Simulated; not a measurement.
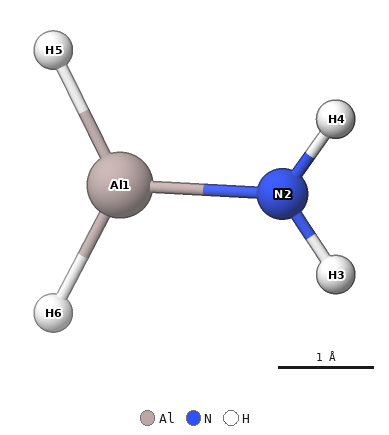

Figure 1. The starting structure (ball-and-stick view, seen at a tilt; atoms are numbered from 1 in the order of the input). Sticks mark near contacts. Bond lengths as drawn: Al–H 1.59 Å, Al–N 1.79 Å and H–N 1.02 Å.

**AlNH4: molecular dynamics (part 1 of 3)**

- system: AlNH4
- method: RKS B3LYP-D4/cc-pVDZ

It belongs to a series of runs on one base structure; here: dynamics from the start. Figures and captions count atoms from 1; the log counts them from 0 in places.

Log
```
Engine: dft, x86_64-unknown-linux-gnu
Functional definition: B3LYP
  parameter a0 = 0.2
  parameter ax = 0.72
  parameter ac = 0.81
  exchange = (1 - a0 - ax)*slater_x + ax*b88_x + a0*exact_x
  correlation = (1 - ac)*vwn_rpa_c + ac*lyp_c
568 factors; integrals over basis functions are off by at most 3.1e-4 eV
mean field evaluation 1: about -8146.2497 eV, gradient 5.8e1 eV
mean field evaluation 2: about -8119.8351 eV, gradient 1.1e2 eV
mean field evaluation 4: about -8153.2134 eV, gradient 1.7e0 eV
mean field evaluation 8: about -8153.2228 eV, gradient 5.5e-2 eV
mean field -8153.22285917 eV, -299.6254136214 hartree, gradient 3.8e-5 eV, S^2 0.000000; 0 other end points of the search recorded, 0 dependent functions left out
the calculation of the forces begins
reference -8153.22308740 eV, -299.6254220090 hartree; 12, 12 occupied and 40, 40 virtual orbitals, 568 factors
md step     0: t =     0.00 fs  T =   700.0 K  F+E_penalty+E_count = -8153.32590819 eV  E_kin = 0.361928 eV  conserved = -8152.96398019 eV  (23 SCF iters)
these checks for a lower state are left out or cut short: starts, cluster_reference, orbital_swaps, neighbouring_geometries, increment
568 factors; integrals over basis functions are off by at most 3.2e-4 eV
mean field evaluation 16: about -8153.2218 eV, gradient 2.9e-1 eV
mean field -8153.22202766 eV, -299.6253830640 hartree, gradient 2.4e-5 eV, S^2 0.000000; 0 other end points of the search recorded, 0 dependent functions left out
the calculation of the forces begins
reference -8153.22225611 eV, -299.6253914595 hartree; 12, 12 occupied and 40, 40 virtual orbitals, 568 factors
md step     1: t =     0.25 fs  T =   698.2 K  F+E_penalty+E_count = -8153.32499122 eV  E_kin = 0.361016 eV  conserved = -8152.96397556 eV  (20 SCF iters)
[... from here on the SCF iterations and repeated set-up lines of each step are left out, up to the last step ...]
md step     2: t =     0.50 fs  T =   693.0 K  F+E_penalty+E_count = -8153.32228905 eV  E_kin = 0.358322 eV  conserved = -8152.96396683 eV  (20 SCF iters)
md step     3: t =     0.75 fs  T =   684.6 K  F+E_penalty+E_count = -8153.31793174 eV  E_kin = 0.353977 eV  conserved = -8152.96395476 eV  (20 SCF iters)
md step     4: t =     1.00 fs  T =   673.4 K  F+E_penalty+E_count = -8153.31210345 eV  E_kin = 0.348163 eV  conserved = -8152.96394019 eV  (20 SCF iters)
md step     5: t =     1.25 fs  T =   659.7 K  F+E_penalty+E_count = -8153.30502937 eV  E_kin = 0.341105 eV  conserved = -8152.96392414 eV  (20 SCF iters)
md step     6: t =     1.50 fs  T =   644.2 K  F+E_penalty+E_count = -8153.29696137 eV  E_kin = 0.333054 eV  conserved = -8152.96390723 eV  (20 SCF iters)
md step     7: t =     1.75 fs  T =   627.2 K  F+E_penalty+E_count = -8153.28816547 eV  E_kin = 0.324275 eV  conserved = -8152.96389031 eV  (20 SCF iters)
md step     8: t =     2.00 fs  T =   609.3 K  F+E_penalty+E_count = -8153.27890910 eV  E_kin = 0.315035 eV  conserved = -8152.96387405 eV  (20 SCF iters)
md step     9: t =     2.25 fs  T =   591.0 K  F+E_penalty+E_count = -8153.26945030 eV  E_kin = 0.305591 eV  conserved = -8152.96385903 eV  (20 SCF iters)
md step    10: t =     2.50 fs  T =   572.8 K  F+E_penalty+E_count = -8153.26002827 eV  E_kin = 0.296183 eV  conserved = -8152.96384571 eV  (19 SCF iters)
md step    11: t =     2.75 fs  T =   555.1 K  F+E_penalty+E_count = -8153.25085564 eV  E_kin = 0.287021 eV  conserved = -8152.96383448 eV  (18 SCF iters)
md step    12: t =     3.00 fs  T =   538.2 K  F+E_penalty+E_count = -8153.24211198 eV  E_kin = 0.278287 eV  conserved = -8152.96382544 eV  (20 SCF iters)
md step    13: t =     3.25 fs  T =   522.4 K  F+E_penalty+E_count = -8153.23393976 eV  E_kin = 0.270121 eV  conserved = -8152.96381913 eV  (20 SCF iters)
md step    14: t =     3.50 fs  T =   507.9 K  F+E_penalty+E_count = -8153.22643999 eV  E_kin = 0.262624 eV  conserved = -8152.96381555 eV  (17 SCF iters)
md step    15: t =     3.75 fs  T =   494.8 K  F+E_penalty+E_count = -8153.21967099 eV  E_kin = 0.255856 eV  conserved = -8152.96381474 eV  (17 SCF iters)
md step    16: t =     4.00 fs  T =   483.2 K  F+E_penalty+E_count = -8153.21364750 eV  E_kin = 0.249831 eV  conserved = -8152.96381656 eV  (20 SCF iters)
md step    17: t =     4.25 fs  T =   472.9 K  F+E_penalty+E_count = -8153.20834140 eV  E_kin = 0.244520 eV  conserved = -8152.96382090 eV  (20 SCF iters)
md step    18: t =     4.50 fs  T =   463.9 K  F+E_penalty+E_count = -8153.20368376 eV  E_kin = 0.239856 eV  conserved = -8152.96382768 eV  (20 SCF iters)
md step    19: t =     4.75 fs  T =   455.9 K  F+E_penalty+E_count = -8153.19956795 eV  E_kin = 0.235731 eV  conserved = -8152.96383647 eV  (20 SCF iters)
md step    20: t =     5.00 fs  T =   448.7 K  F+E_penalty+E_count = -8153.19585495 eV  E_kin = 0.232008 eV  conserved = -8152.96384695 eV  (20 SCF iters)
md step    21: t =     5.25 fs  T =   442.0 K  F+E_penalty+E_count = -8153.19237956 eV  E_kin = 0.228521 eV  conserved = -8152.96385873 eV  (20 SCF iters)
md step    22: t =     5.50 fs  T =   435.3 K  F+E_penalty+E_count = -8153.18895814 eV  E_kin = 0.225087 eV  conserved = -8152.96387103 eV  (20 SCF iters)
md step    23: t =     5.75 fs  T =   428.4 K  F+E_penalty+E_count = -8153.18539876 eV  E_kin = 0.221515 eV  conserved = -8152.96388328 eV  (23 SCF iters)
md step    24: t =     6.00 fs  T =   420.9 K  F+E_penalty+E_count = -8153.18151181 eV  E_kin = 0.217617 eV  conserved = -8152.96389475 eV  (20 SCF iters)
md step    25: t =     6.25 fs  T =   412.4 K  F+E_penalty+E_count = -8153.17712222 eV  E_kin = 0.213218 eV  conserved = -8152.96390454 eV  (20 SCF iters)
md step    26: t =     6.50 fs  T =   402.6 K  F+E_penalty+E_count = -8153.17208248 eV  E_kin = 0.208171 eV  conserved = -8152.96391189 eV  (20 SCF iters)
md step    27: t =     6.75 fs  T =   391.4 K  F+E_penalty+E_count = -8153.16628532 eV  E_kin = 0.202369 eV  conserved = -8152.96391601 eV  (20 SCF iters)
md step    28: t =     7.00 fs  T =   378.6 K  F+E_penalty+E_count = -8153.15967572 eV  E_kin = 0.195759 eV  conserved = -8152.96391626 eV  (20 SCF iters)
md step    29: t =     7.25 fs  T =   364.3 K  F+E_penalty+E_count = -8153.15226064 eV  E_kin = 0.188348 eV  conserved = -8152.96391219 eV  (20 SCF iters)
md step    30: t =     7.50 fs  T =   348.5 K  F+E_penalty+E_count = -8153.14411560 eV  E_kin = 0.180212 eV  conserved = -8152.96390365 eV  (20 SCF iters)
md step    31: t =     7.75 fs  T =   331.7 K  F+E_penalty+E_count = -8153.13538660 eV  E_kin = 0.171496 eV  conserved = -8152.96389082 eV  (20 SCF iters)
md step    32: t =     8.00 fs  T =   314.1 K  F+E_penalty+E_count = -8153.12628645 eV  E_kin = 0.162412 eV  conserved = -8152.96387431 eV  (20 SCF iters)
md step    33: t =     8.25 fs  T =   296.4 K  F+E_penalty+E_count = -8153.11708483 eV  E_kin = 0.153230 eV  conserved = -8152.96385513 eV  (20 SCF iters)
md step    34: t =     8.50 fs  T =   279.0 K  F+E_penalty+E_count = -8153.10809197 eV  E_kin = 0.144257 eV  conserved = -8152.96383465 eV  (20 SCF iters)
md step    35: t =     8.75 fs  T =   262.7 K  F+E_penalty+E_count = -8153.09963682 eV  E_kin = 0.135822 eV  conserved = -8152.96381451 eV  (20 SCF iters)
md step    36: t =     9.00 fs  T =   248.0 K  F+E_penalty+E_count = -8153.09204114 eV  E_kin = 0.128245 eV  conserved = -8152.96379653 eV  (17 SCF iters)
md step    37: t =     9.25 fs  T =   235.6 K  F+E_penalty+E_count = -8153.08559203 eV  E_kin = 0.121810 eV  conserved = -8152.96378236 eV  (17 SCF iters)
md step    38: t =     9.50 fs  T =   225.8 K  F+E_penalty+E_count = -8153.08051563 eV  E_kin = 0.116742 eV  conserved = -8152.96377337 eV  (17 SCF iters)
md step    39: t =     9.75 fs  T =   218.9 K  F+E_penalty+E_count = -8153.07695521 eV  E_kin = 0.113185 eV  conserved = -8152.96377054 eV  (17 SCF iters)
md step    40: t =    10.00 fs  T =   215.0 K  F+E_penalty+E_count = -8153.07495622 eV  E_kin = 0.111182 eV  conserved = -8152.96377426 eV  (17 SCF iters)
md step    41: t =    10.25 fs  T =   214.1 K  F+E_penalty+E_count = -8153.07446037 eV  E_kin = 0.110676 eV  conserved = -8152.96378422 eV  (17 SCF iters)
md step    42: t =    10.50 fs  T =   215.7 K  F+E_penalty+E_count = -8153.07530967 eV  E_kin = 0.111510 eV  conserved = -8152.96379971 eV  (17 SCF iters)
md step    43: t =    10.75 fs  T =   219.4 K  F+E_penalty+E_count = -8153.07725922 eV  E_kin = 0.113440 eV  conserved = -8152.96381935 eV  (17 SCF iters)
md step    44: t =    11.00 fs  T =   224.7 K  F+E_penalty+E_count = -8153.07999822 eV  E_kin = 0.116157 eV  conserved = -8152.96384141 eV  (20 SCF iters)
md step    45: t =    11.25 fs  T =   230.8 K  F+E_penalty+E_count = -8153.08317575 eV  E_kin = 0.119312 eV  conserved = -8152.96386411 eV  (20 SCF iters)
md step    46: t =    11.50 fs  T =   237.0 K  F+E_penalty+E_count = -8153.08642861 eV  E_kin = 0.122543 eV  conserved = -8152.96388579 eV  (20 SCF iters)
md step    47: t =    11.75 fs  T =   242.7 K  F+E_penalty+E_count = -8153.08940843 eV  E_kin = 0.125503 eV  conserved = -8152.96390514 eV  (20 SCF iters)
md step    48: t =    12.00 fs  T =   247.3 K  F+E_penalty+E_count = -8153.09180436 eV  E_kin = 0.127884 eV  conserved = -8152.96392067 eV  (23 SCF iters)
md step    49: t =    12.25 fs  T =   250.3 K  F+E_penalty+E_count = -8153.09336225 eV  E_kin = 0.129430 eV  conserved = -8152.96393184 eV  (20 SCF iters)
md step    50: t =    12.50 fs  T =   251.3 K  F+E_penalty+E_count = -8153.09389593 eV  E_kin = 0.129958 eV  conserved = -8152.96393834 eV  (20 SCF iters)
md step    51: t =    12.75 fs  T =   250.2 K  F+E_penalty+E_count = -8153.09329299 eV  E_kin = 0.129353 eV  conserved = -8152.96394019 eV  (20 SCF iters)
md step    52: t =    13.00 fs  T =   246.7 K  F+E_penalty+E_count = -8153.09151444 eV  E_kin = 0.127577 eV  conserved = -8152.96393768 eV  (20 SCF iters)
md step    53: t =    13.25 fs  T =   241.1 K  F+E_penalty+E_count = -8153.08859013 eV  E_kin = 0.124659 eV  conserved = -8152.96393144 eV  (20 SCF iters)
md step    54: t =    13.50 fs  T =   233.4 K  F+E_penalty+E_count = -8153.08461003 eV  E_kin = 0.120688 eV  conserved = -8152.96392228 eV  (20 SCF iters)
md step    55: t =    13.75 fs  T =   224.0 K  F+E_penalty+E_count = -8153.07971331 eV  E_kin = 0.115802 eV  conserved = -8152.96391082 eV  (20 SCF iters)
md step    56: t =    14.00 fs  T =   213.1 K  F+E_penalty+E_count = -8153.07407694 eV  E_kin = 0.110179 eV  conserved = -8152.96389790 eV  (20 SCF iters)
md step    57: t =    14.25 fs  T =   201.2 K  F+E_penalty+E_count = -8153.06790336 eV  E_kin = 0.104019 eV  conserved = -8152.96388418 eV  (20 SCF iters)
md step    58: t =    14.50 fs  T =   188.6 K  F+E_penalty+E_count = -8153.06140933 eV  E_kin = 0.097539 eV  conserved = -8152.96387036 eV  (20 SCF iters)
md step    59: t =    14.75 fs  T =   175.9 K  F+E_penalty+E_count = -8153.05481533 eV  E_kin = 0.090958 eV  conserved = -8152.96385690 eV  (20 SCF iters)
md step    60: t =    15.00 fs  T =   163.4 K  F+E_penalty+E_count = -8153.04833673 eV  E_kin = 0.084492 eV  conserved = -8152.96384430 eV  (20 SCF iters)
md step    61: t =    15.25 fs  T =   151.5 K  F+E_penalty+E_count = -8153.04217598 eV  E_kin = 0.078343 eV  conserved = -8152.96383294 eV  (20 SCF iters)
md step    62: t =    15.50 fs  T =   140.6 K  F+E_penalty+E_count = -8153.03651629 eV  E_kin = 0.072693 eV  conserved = -8152.96382313 eV  (20 SCF iters)
md step    63: t =    15.75 fs  T =   130.9 K  F+E_penalty+E_count = -8153.03151657 eV  E_kin = 0.067701 eV  conserved = -8152.96381512 eV  (17 SCF iters)
md step    64: t =    16.00 fs  T =   122.8 K  F+E_penalty+E_count = -8153.02730747 eV  E_kin = 0.063498 eV  conserved = -8152.96380909 eV  (17 SCF iters)
md step    65: t =    16.25 fs  T =   116.4 K  F+E_penalty+E_count = -8153.02398845 eV  E_kin = 0.060183 eV  conserved = -8152.96380511 eV  (17 SCF iters)
md step    66: t =    16.50 fs  T =   111.8 K  F+E_penalty+E_count = -8153.02162569 eV  E_kin = 0.057822 eV  conserved = -8152.96380325 eV  (17 SCF iters)
md step    67: t =    16.75 fs  T =   109.2 K  F+E_penalty+E_count = -8153.02025088 eV  E_kin = 0.056447 eV  conserved = -8152.96380349 eV  (17 SCF iters)
md step    68: t =    17.00 fs  T =   108.4 K  F+E_penalty+E_count = -8153.01986112 eV  E_kin = 0.056055 eV  conserved = -8152.96380593 eV  (17 SCF iters)
md step    69: t =    17.25 fs  T =   109.5 K  F+E_penalty+E_count = -8153.02041913 eV  E_kin = 0.056609 eV  conserved = -8152.96381042 eV  (17 SCF iters)
md step    70: t =    17.50 fs  T =   112.3 K  F+E_penalty+E_count = -8153.02185505 eV  E_kin = 0.058038 eV  conserved = -8152.96381682 eV  (17 SCF iters)
md step    71: t =    17.75 fs  T =   116.5 K  F+E_penalty+E_count = -8153.02406916 eV  E_kin = 0.060244 eV  conserved = -8152.96382489 eV  (17 SCF iters)
md step    72: t =    18.00 fs  T =   122.0 K  F+E_penalty+E_count = -8153.02693589 eV  E_kin = 0.063102 eV  conserved = -8152.96383433 eV  (20 SCF iters)
md step    73: t =    18.25 fs  T =   128.5 K  F+E_penalty+E_count = -8153.03030904 eV  E_kin = 0.066464 eV  conserved = -8152.96384459 eV  (23 SCF iters)
md step    74: t =    18.50 fs  T =   135.7 K  F+E_penalty+E_count = -8153.03402902 eV  E_kin = 0.070174 eV  conserved = -8152.96385525 eV  (20 SCF iters)
md step    75: t =    18.75 fs  T =   143.2 K  F+E_penalty+E_count = -8153.03793098 eV  E_kin = 0.074065 eV  conserved = -8152.96386573 eV  (20 SCF iters)
md step    76: t =    19.00 fs  T =   150.8 K  F+E_penalty+E_count = -8153.04185462 eV  E_kin = 0.077979 eV  conserved = -8152.96387539 eV  (20 SCF iters)
md step    77: t =    19.25 fs  T =   158.2 K  F+E_penalty+E_count = -8153.04565463 eV  E_kin = 0.081771 eV  conserved = -8152.96388345 eV  (20 SCF iters)
md step    78: t =    19.50 fs  T =   165.0 K  F+E_penalty+E_count = -8153.04921211 eV  E_kin = 0.085323 eV  conserved = -8152.96388925 eV  (20 SCF iters)
md step    79: t =    19.75 fs  T =   171.3 K  F+E_penalty+E_count = -8153.05244524 eV  E_kin = 0.088553 eV  conserved = -8152.96389215 eV  (20 SCF iters)
md step    80: t =    20.00 fs  T =   176.8 K  F+E_penalty+E_count = -8153.05531887 eV  E_kin = 0.091427 eV  conserved = -8152.96389168 eV  (20 SCF iters)
md step    81: t =    20.25 fs  T =   181.7 K  F+E_penalty+E_count = -8153.05785175 eV  E_kin = 0.093964 eV  conserved = -8152.96388757 eV  (20 SCF iters)
md step    82: t =    20.50 fs  T =   186.1 K  F+E_penalty+E_count = -8153.06012025 eV  E_kin = 0.096240 eV  conserved = -8152.96387982 eV  (20 SCF iters)
md step    83: t =    20.75 fs  T =   190.3 K  F+E_penalty+E_count = -8153.06225746 eV  E_kin = 0.098389 eV  conserved = -8152.96386881 eV  (20 SCF iters)
md step    84: t =    21.00 fs  T =   194.6 K  F+E_penalty+E_count = -8153.06444699 eV  E_kin = 0.100592 eV  conserved = -8152.96385526 eV  (20 SCF iters)
md step    85: t =    21.25 fs  T =   199.3 K  F+E_penalty+E_count = -8153.06691114 eV  E_kin = 0.103071 eV  conserved = -8152.96384024 eV  (20 SCF iters)
md step    86: t =    21.50 fs  T =   205.1 K  F+E_penalty+E_count = -8153.06989375 eV  E_kin = 0.106069 eV  conserved = -8152.96382513 eV  (17 SCF iters)
md step    87: t =    21.75 fs  T =   212.4 K  F+E_penalty+E_count = -8153.07363888 eV  E_kin = 0.109828 eV  conserved = -8152.96381133 eV  (17 SCF iters)
md step    88: t =    22.00 fs  T =   221.6 K  F+E_penalty+E_count = -8153.07836750 eV  E_kin = 0.114567 eV  conserved = -8152.96380046 eV  (17 SCF iters)
md step    89: t =    22.25 fs  T =   233.0 K  F+E_penalty+E_count = -8153.08425366 eV  E_kin = 0.120460 eV  conserved = -8152.96379380 eV  (17 SCF iters)
md step    90: t =    22.50 fs  T =   246.8 K  F+E_penalty+E_count = -8153.09140393 eV  E_kin = 0.127612 eV  conserved = -8152.96379226 eV  (17 SCF iters)
md step    91: t =    22.75 fs  T =   263.1 K  F+E_penalty+E_count = -8153.09984238 eV  E_kin = 0.136046 eV  conserved = -8152.96379643 eV  (17 SCF iters)
md step    92: t =    23.00 fs  T =   281.8 K  F+E_penalty+E_count = -8153.10950255 eV  E_kin = 0.145696 eV  conserved = -8152.96380631 eV  (17 SCF iters)
md step    93: t =    23.25 fs  T =   302.5 K  F+E_penalty+E_count = -8153.12022798 eV  E_kin = 0.156407 eV  conserved = -8152.96382118 eV  (17 SCF iters)
md step    94: t =    23.50 fs  T =   324.8 K  F+E_penalty+E_count = -8153.13178190 eV  E_kin = 0.167942 eV  conserved = -8152.96384003 eV  (17 SCF iters)
md step    95: t =    23.75 fs  T =   348.1 K  F+E_penalty+E_count = -8153.14386374 eV  E_kin = 0.180002 eV  conserved = -8152.96386144 eV  (17 SCF iters)
md step    96: t =    24.00 fs  T =   371.8 K  F+E_penalty+E_count = -8153.15613135 eV  E_kin = 0.192248 eV  conserved = -8152.96388374 eV  (20 SCF iters)
md step    97: t =    24.25 fs  T =   395.2 K  F+E_penalty+E_count = -8153.16822621 eV  E_kin = 0.204321 eV  conserved = -8152.96390536 eV  (20 SCF iters)
md step    98: t =    24.50 fs  T =   417.5 K  F+E_penalty+E_count = -8153.17979845 eV  E_kin = 0.215874 eV  conserved = -8152.96392488 eV  (23 SCF iters)
md step    99: t =    24.75 fs  T =   438.2 K  F+E_penalty+E_count = -8153.19052980 eV  E_kin = 0.226589 eV  conserved = -8152.96394113 eV  (20 SCF iters)
md step   100: t =    25.00 fs  T =   456.8 K  F+E_penalty+E_count = -8153.20015207 eV  E_kin = 0.236199 eV  conserved = -8152.96395332 eV  (20 SCF iters)
md step   101: t =    25.25 fs  T =   472.9 K  F+E_penalty+E_count = -8153.20846026 eV  E_kin = 0.244499 eV  conserved = -8152.96396102 eV  (20 SCF iters)
md step   102: t =    25.50 fs  T =   486.1 K  F+E_penalty+E_count = -8153.21531972 eV  E_kin = 0.251356 eV  conserved = -8152.96396417 eV  (20 SCF iters)
md step   103: t =    25.75 fs  T =   496.5 K  F+E_penalty+E_count = -8153.22066775 eV  E_kin = 0.256705 eV  conserved = -8152.96396300 eV  (20 SCF iters)
md step   104: t =    26.00 fs  T =   503.9 K  F+E_penalty+E_count = -8153.22451033 eV  E_kin = 0.260552 eV  conserved = -8152.96395801 eV  (20 SCF iters)
md step   105: t =    26.25 fs  T =   508.6 K  F+E_penalty+E_count = -8153.22691518 eV  E_kin = 0.262965 eV  conserved = -8152.96394991 eV  (20 SCF iters)
md step   106: t =    26.50 fs  T =   510.7 K  F+E_penalty+E_count = -8153.22800172 eV  E_kin = 0.264062 eV  conserved = -8152.96393924 eV  (20 SCF iters)
md step   107: t =    26.75 fs  T =   510.6 K  F+E_penalty+E_count = -8153.22793049 eV  E_kin = 0.264004 eV  conserved = -8152.96392680 eV  (20 SCF iters)
md step   108: t =    27.00 fs  T =   508.6 K  F+E_penalty+E_count = -8153.22689129 eV  E_kin = 0.262978 eV  conserved = -8152.96391337 eV  (20 SCF iters)
md step   109: t =    27.25 fs  T =   505.2 K  F+E_penalty+E_count = -8153.22509164 eV  E_kin = 0.261192 eV  conserved = -8152.96389959 eV  (20 SCF iters)
md step   110: t =    27.50 fs  T =   500.7 K  F+E_penalty+E_count = -8153.22274636 eV  E_kin = 0.258860 eV  conserved = -8152.96388604 eV  (20 SCF iters)
md step   111: t =    27.75 fs  T =   495.5 K  F+E_penalty+E_count = -8153.22006806 eV  E_kin = 0.256195 eV  conserved = -8152.96387321 eV  (20 SCF iters)
md step   112: t =    28.00 fs  T =   490.1 K  F+E_penalty+E_count = -8153.21725872 eV  E_kin = 0.253397 eV  conserved = -8152.96386135 eV  (20 SCF iters)
md step   113: t =    28.25 fs  T =   484.8 K  F+E_penalty+E_count = -8153.21450349 eV  E_kin = 0.250652 eV  conserved = -8152.96385118 eV  (17 SCF iters)
md step   114: t =    28.50 fs  T =   479.9 K  F+E_penalty+E_count = -8153.21196398 eV  E_kin = 0.248121 eV  conserved = -8152.96384280 eV  (17 SCF iters)
md step   115: t =    28.75 fs  T =   475.7 K  F+E_penalty+E_count = -8153.20977438 eV  E_kin = 0.245938 eV  conserved = -8152.96383637 eV  (17 SCF iters)
md step   116: t =    29.00 fs  T =   472.3 K  F+E_penalty+E_count = -8153.20803793 eV  E_kin = 0.244206 eV  conserved = -8152.96383203 eV  (17 SCF iters)
md step   117: t =    29.25 fs  T =   470.0 K  F+E_penalty+E_count = -8153.20682446 eV  E_kin = 0.242995 eV  conserved = -8152.96382996 eV  (17 SCF iters)
md step   118: t =    29.50 fs  T =   468.7 K  F+E_penalty+E_count = -8153.20616862 eV  E_kin = 0.242339 eV  conserved = -8152.96383005 eV  (17 SCF iters)
md step   119: t =    29.75 fs  T =   468.5 K  F+E_penalty+E_count = -8153.20606976 eV  E_kin = 0.242237 eV  conserved = -8152.96383235 eV  (17 SCF iters)
```

Timing: the B3LYP-D4/cc-pVDZ dynamics run behind this (6 atoms in its input) took 6.6 min of wall time on one thread of AMD EPYC 7R43 (Zen 3), with a peak memory of 0.11 GiB. The command was `dft run input.yaml --threads 1 --pin off --max-ram 2048MiB --backend cpu --events-out ev --progress --plain --runs-dir out`. The host was shared, so the time is rough. The program was a development build.
